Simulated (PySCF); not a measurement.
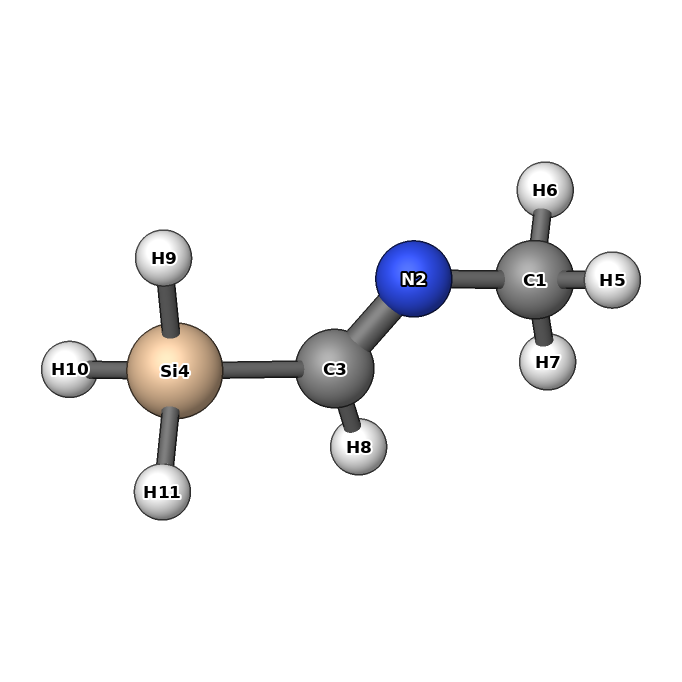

The thickness of each stick grows with its Mayer bond order. The geometry was computed by an optimisation with PBE0-D3(BJ)/def2-SVP. No frequency run is at hand to confirm it as a minimum. Computed with PBE0/pcSseg-1 in acetone (IEF-PCM) (PySCF 2.14.0).

Which bond has the highest Mayer bond order?

N2–C3, 1.88, at a length of 1.270 Å.

List the Mayer bond orders of C1–N2, C1–H5, C1–H7, N2–C3, C3–Si4, C3–H8, Si4–H9, Si4–H10 (one bond of each equivalent set).

| bond | Mayer order | length (Å) |
| --- | --- | --- |
| C1–N2 | 0.98 | 1.435 |
| C1–H5 | 0.95 | 1.102 |
| C1–H7 | 0.95 | 1.109 |
| N2–C3 | 1.88 | 1.270 |
| C3–Si4 | 0.88 | 1.890 |
| C3–H8 | 0.91 | 1.116 |
| Si4–H9 | 0.95 | 1.489 |
| Si4–H10 | 0.94 | 1.496 |

Run time: the PBE0/pcSseg-1 NMR shielding run behind this (11 atoms in its input) took 21 s (wall time) on one thread (processor not recorded).
